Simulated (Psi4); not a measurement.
**Property calculation of GeH2**

System: GeH2.
Method: r2SCAN/def2-SVP, RKS (Psi4 1.11).

The geometry comes from this level: PBE0-D4/def2-TZVP.

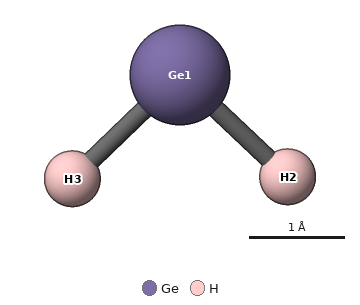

*The input geometry (ball-and-stick view, seen at a tilt; atoms are numbered from 1 in the order of the input). Sticks mark near contacts.*

Bond lengths as drawn: Ge–H 1.59 Å.

**Input file (calc.py)**
```python
import psi4

psi4.set_memory(1600000000)
psi4.set_num_threads(1)
psi4.core.set_output_file('output.dat', False)

mol = psi4.geometry("""
0 1
Ge    -1.07733286     0.76552805    -0.49832078
H      1.47965556     1.40520035     0.96187060
H     -0.40232269    -2.17072840    -0.46354982
units bohr
symmetry c1
""")

psi4.set_options(dict(basis='def2-SVP', puream=True, scf_type='pk', dft_radial_points=35, dft_spherical_points=110))

result, w = psi4.energy("r2scan", molecule=mol, return_wfn=True)
psi4.oeprop(w, "DIPOLE", "QUADRUPOLE", "MULLIKEN_CHARGES", "LOWDIN_CHARGES", title="R2SCAN")
print('E =', round(result, 9))
for k, v in sorted(psi4.core.scalar_variables().items()):
    print(f'{k:45s} {v:18.10f}')
```

Run on 1 thread of Intel Xeon (Granite Rapids), 16 GiB of memory available, shared host.

Launch command:
```bash
python calc.py
```

**What the program printed**
```
=> Loading Basis Set <=

    Name: DEF2-SVP
    Role: ORBITAL
    Keyword: BASIS

         ---------------------------------------------------------
                                   SCF
                              RKS Reference
                        1 Threads,   1525 MiB Core
         ---------------------------------------------------------

  ==> Geometry <==

    Molecular point group: c1
    Full point group: Cs

    Geometry (in Bohr), charge = 0, multiplicity = 1:

       Center              X                  Y                   Z               Mass
    ------------   -----------------  -----------------  -----------------  -----------------
         GE          -0.047164262105     0.030629797081     0.000000000000    73.921177761000
         H            2.896696640718     0.673445697987    -0.000000000000     1.007825032230
         H            0.562671495145    -2.920056570294    -0.000000000000     1.007825032230

  Running in c1 symmetry.

  Rotational constants: A =      6.83497  B =      6.50645  C =      3.33333 [cm^-1]
  Rotational constants: A = 204907.26388  B = 195058.57060  C =  99930.83047 [MHz]
  Nuclear repulsion =   21.473702033599352

  Charge       = 0
  Multiplicity = 1
  Electrons    = 34
  Nalpha       = 17
  Nbeta        = 17

  ==> Algorithm <==

  SCF Algorithm Type is PK.
  DIIS enabled.
  MOM disabled.
  Fractional occupation disabled.
  Guess Type is SAD.
  Energy threshold   = 1.00e-06
  Density threshold  = 1.00e-06
  Integral threshold = 1.00e-12

  ==> Primary Basis <==

  Basis Set: DEF2-SVP
    Blend: DEF2-SVP
    Number of shells: 18
    Number of basis functions: 42
    Number of Cartesian functions: 45
    Spherical Harmonics?: true
    Max angular momentum: 2

  ==> DFT Potential <==

   => LibXC <=

    Version 7.1.2

   => Composite Functional: R2SCAN <=

    r2SCAN Meta-GGA XC Functional  (0.1021/acs.jpclett.0c02405)

    Deriv               =              1
    GGA                 =           TRUE
    Meta                =           TRUE

    Exchange Hybrid     =          FALSE
    MP2 Hybrid          =          FALSE

   => Exchange Functionals <=

    1.0000   XC_MGGA_X_R2SCAN

   => Correlation Functionals <=

    1.0000   XC_MGGA_C_R2SCAN

   => LibXC Density Thresholds  <==

    XC_MGGA_C_R2SCAN:  1.00E-15
    XC_MGGA_X_R2SCAN:  1.00E-11

   => Molecular Quadrature <=

    Radial Scheme          =       TREUTLER
    Pruning Scheme         =           NONE
    Nuclear Scheme         =       TREUTLER

    Blocking Scheme        =         OCTREE
    BS radius alpha        =              1
    Pruning alpha          =              1
    Radial Points          =             35
    Spherical Points       =            110
    Total Points           =          11230
    Total Blocks           =            118
    Max Points             =            249
    Max Functions          =             42
    Weights Tolerance      =       1.00E-15

  ==> Integral Setup <==

  Using in-core PK algorithm.
   Calculation information:
      Number of atoms:                   3
      Number of AO shells:              18
      Number of primitives:             40
      Number of atomic orbitals:        45
      Number of basis functions:        42

      Integral cutoff                 1.00e-12
      Number of threads:                 1

  Performing in-core PK
  Using 816312 doubles for integral storage.
  We computed 14706 shell quartets total.
  Whereas there are 14706 unique shell quartets.

  ==> DiskJK: Disk-Based J/K Matrices <==

    J tasked:                  Yes
    K tasked:                   No
    wK tasked:                  No
    Memory [MiB]:             1112
    Schwarz Cutoff:          1E-12

  Cached 100.0% of DFT collocation blocks in 0.031 [GiB].

  Minimum eigenvalue in the overlap matrix is 2.4030358649E-02.
  Reciprocal condition number of the overlap matrix is 6.7760495246E-03.
    Using symmetric orthogonalization.

  ==> Pre-Iterations <==

  SCF Guess: Superposition of Atomic Densities via on-the-fly atomic UHF (no occupation information).

   -------------------------
    Irrep   Nso     Nmo
   -------------------------
     A         42      42
   -------------------------
    Total      42      42
   -------------------------

  ==> Iterations <==

                        Total Energy        Delta E     RMS |[F,P]|

   @RKS iter SAD: -2074.59301147802262   -2.07459e+03   0.00000e+00
   @RKS iter   1: -2076.64291523326710   -2.04990e+00   5.58757e-02 ADIIS/DIIS
   @RKS iter   2: -2073.71819857075116    2.92472e+00   1.21783e-01 ADIIS
   @RKS iter   3: -2077.83055272833462   -4.11235e+00   1.79606e-02 ADIIS/DIIS
   @RKS iter   4: -2077.93475392822802   -1.04201e-01   2.98620e-03 ADIIS/DIIS
   @RKS iter   5: -2077.93916717968796   -4.41325e-03   5.34767e-04 ADIIS/DIIS
   @RKS iter   6: -2077.93942257386789   -2.55394e-04   2.25537e-05 DIIS
   @RKS iter   7: -2077.93942295805891   -3.84191e-07   2.08459e-06 DIIS
   @RKS iter   8: -2077.93942296456498   -6.50607e-09   1.81011e-07 DIIS
  Energy and wave function converged.

  ==> Post-Iterations <==

   Electrons on quadrature grid:
      Ntotal   =   34.0024398471 ; deviation = 2.440e-03

    Orbital Energies [Eh]
    ---------------------

    Doubly Occupied:

       1A   -398.087999     2A    -49.600740     3A    -44.089213
       4A    -44.085204     5A    -44.084375     6A     -6.164038
       7A     -4.325354     8A     -4.311400     9A     -4.308229
      10A     -1.135092    11A     -1.131646    12A     -1.129183
      13A     -1.120969    14A     -1.118559    15A     -0.487831
      16A     -0.290082    17A     -0.223964

    Virtual:

      18A     -0.137517    19A      0.024110    20A      0.064777
      21A      0.176136    22A      0.307077    23A      0.321408
      24A      0.355251    25A      0.359014    26A      0.364319
      27A      0.368349    28A      0.484132    29A      0.518678
      30A      0.645575    31A      0.809858    32A      1.444303
      33A      1.519272    34A      1.591912    35A      1.674542
      36A      1.882233    37A      1.966169    38A      2.375593
      39A      2.378640    40A      2.423884    41A      2.484668
      42A      2.642061

    Final Occupation by Irrep:
              A
    DOCC [    17 ]
    NA   [    17 ]
    NB   [    17 ]

  @RKS Final Energy: -2077.93942296456498

   => Energetics <=

    Nuclear Repulsion Energy =             21.4737020335993520
    One-Electron Energy =               -2938.0764645748104158
    Two-Electron Energy =                 918.4550334596262928
    DFT Exchange-Correlation Energy =     -79.7916938829798994
    Empirical Dispersion Energy =           0.0000000000000000
    VV10 Nonlocal Energy =                  0.0000000000000000
    Total Energy =                      -2077.9394229645649830

Computation Completed

Properties will be evaluated at   0.000000,   0.000000,   0.000000 [a0]

Properties computed using the SCF density matrix

 Multipole Moments:

 ------------------------------------------------------------------------------------
     Multipole            Electronic (a.u.)      Nuclear  (a.u.)        Total (a.u.)
 ------------------------------------------------------------------------------------

 L = 1.  Multiply by 2.5417464519 to convert [e a0] to [Debye]
 Dipole X            :         -1.9414975            1.9501117            0.0086142
 Dipole Y            :          1.2607662           -1.2664574           -0.0056911
 Dipole Z            :          0.0000000           -0.0000000            0.0000000
 Magnitude           :                                                    0.0103244

 ------------------------------------------------------------------------------------

	total time  =          1 seconds =       0.02 minutes

Properties will be evaluated at   0.000000,   0.000000,   0.000000 [a0]

Properties computed using the R2SCAN density matrix

 Multipole Moments:

 ------------------------------------------------------------------------------------
     Multipole            Electronic (a.u.)      Nuclear  (a.u.)        Total (a.u.)
 ------------------------------------------------------------------------------------

 L = 1.  Multiply by 2.5417464519 to convert [e a0] to [Debye]
 Dipole X            :         -1.9414975            1.9501117            0.0086142
 Dipole Y            :          1.2607662           -1.2664574           -0.0056911
 Dipole Z            :          0.0000000           -0.0000000            0.0000000
 Magnitude           :                                                    0.0103244

 L = 2.  Multiply by 1.3450342976 to convert [e a0^2] to [Debye ang]
 Quadrupole XX       :        -24.8159028            8.7786336          -16.0372692
 Quadrupole XY       :          0.2720119            0.2615071            0.5335190
 Quadrupole XZ       :         -0.0000000           -0.0000000           -0.0000000
 Quadrupole YY       :        -24.5724127            9.0102814          -15.5621313
 Quadrupole YZ       :          0.0000000           -0.0000000            0.0000000
 Quadrupole ZZ       :        -11.8919676            0.0000000          -11.8919676
 Traceless XX        :         -4.3891417            2.8489953           -1.5401465
 Traceless YY        :         -4.1456517            3.0806431           -1.0650086
 Traceless ZZ        :          8.5347934           -5.9296383            2.6051551

 ------------------------------------------------------------------------------------
  Mulliken Charges: (a.u.)
   Center  Symbol    Alpha    Beta     Spin     Total
       1    GE    15.89718 15.89718  0.00000  0.20564
       2     H     0.55141  0.55141  0.00000 -0.10282
       3     H     0.55141  0.55141  0.00000 -0.10282

   Total alpha = 17.00000, Total beta = 17.00000, Total charge =  0.00000

  Lowdin Charges: (a.u.)
   Center  Symbol    Alpha    Beta     Spin     Total
       1    GE    15.90881 15.90881  0.00000  0.18238
       2     H     0.54560  0.54560  0.00000 -0.09119
       3     H     0.54560  0.54560  0.00000 -0.09119

  Total alpha = 17.00000, Total beta = 17.00000, Total charge =  0.00000
```

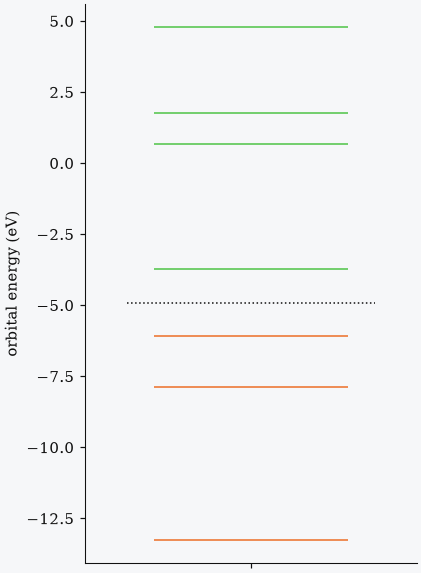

*Orbital energies near the frontier; the dotted line parts filled from empty levels, and levels within 0.02 eV of each other stand side by side.*

Highest filled −6.09 eV, lowest empty −3.74 eV, 2.35 eV apart.

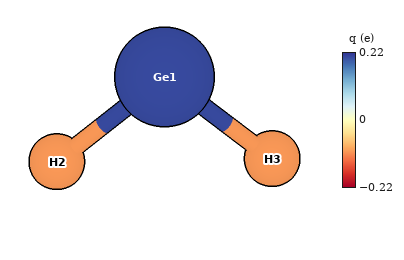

*Mulliken charges, as the colour of each atom (ball-and-stick view, seen at an oblique angle; atoms are numbered from 1 in the order of the input; Mulliken charges depend strongly on the basis).*

By element: Ge +0.21 and H −0.10 e.

**Results in brief**

```csv
quantity,value
outcome,converged
total energy,−2077.939423 hartree
basis functions,42
HOMO,−6.09 eV
LUMO,−3.74 eV
dipole moment,0.03 D
wall time,1.5 s
peak memory,0.24 GiB
```
